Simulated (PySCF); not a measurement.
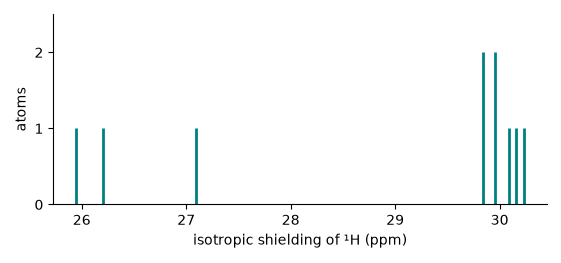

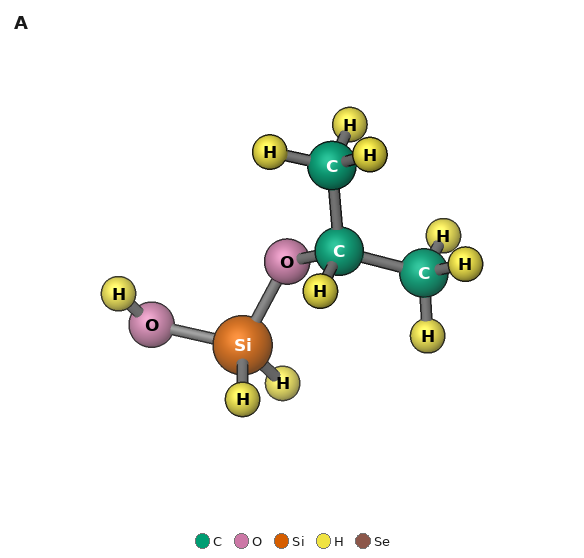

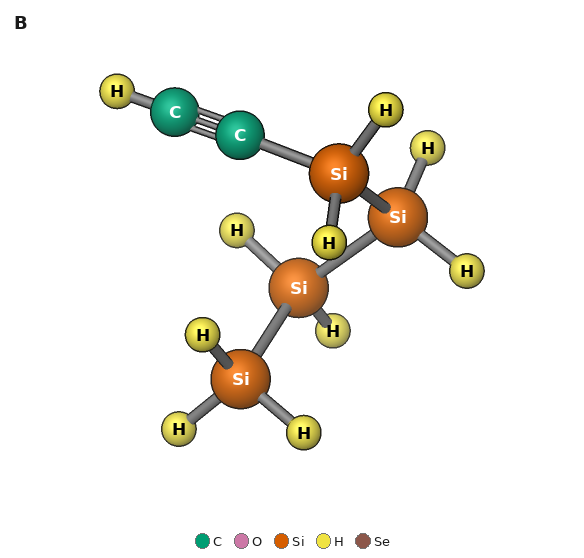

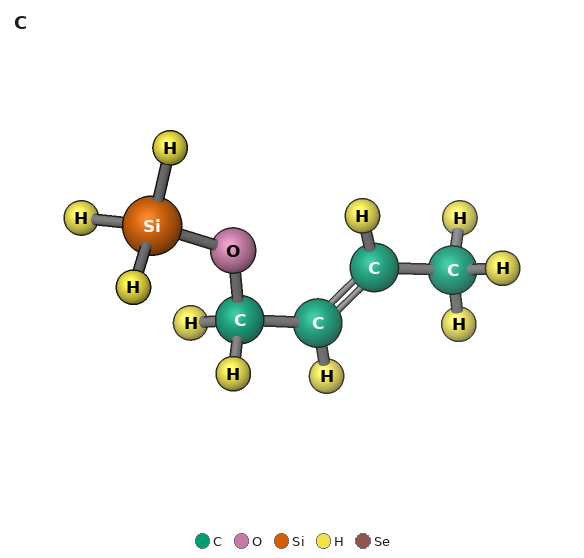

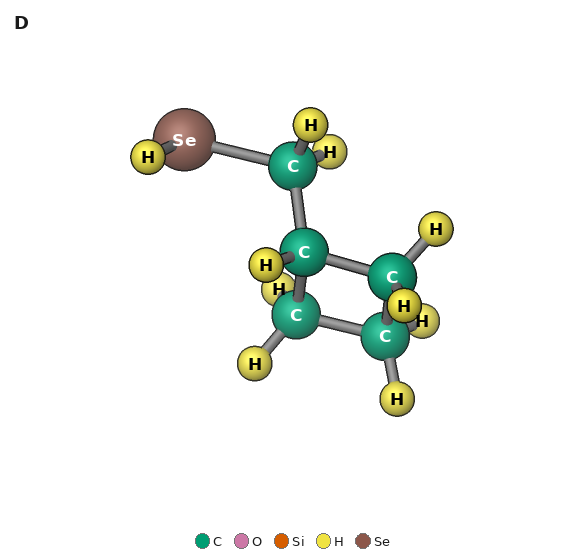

The sticks are computed shieldings of one of the molecules, for one fixed geometry (PBE0-D3(BJ)/def2-SVP) with near-equal lines merged to their mean. Low shielding means a high chemical shift. Method: GIAO PBE/pcSseg-1 NMR shielding, non-relativistic, gas phase (PySCF 2.14.0).

Which molecule gives this pattern?

Answer. A, `CC(C)O[SiH2]O`. Its 10 H atoms give lines at 25.94, 26.20, 27.09, 29.84 (2 atoms), 29.96 (2 atoms), 30.09, 30.16, 30.24 ppm.

Cost: 4 timed runs behind this (PBE/pcSseg-1 NMR shielding; inputs of 16 atoms) needed 25 to 31 s of wall time each, on one thread (processor not recorded).
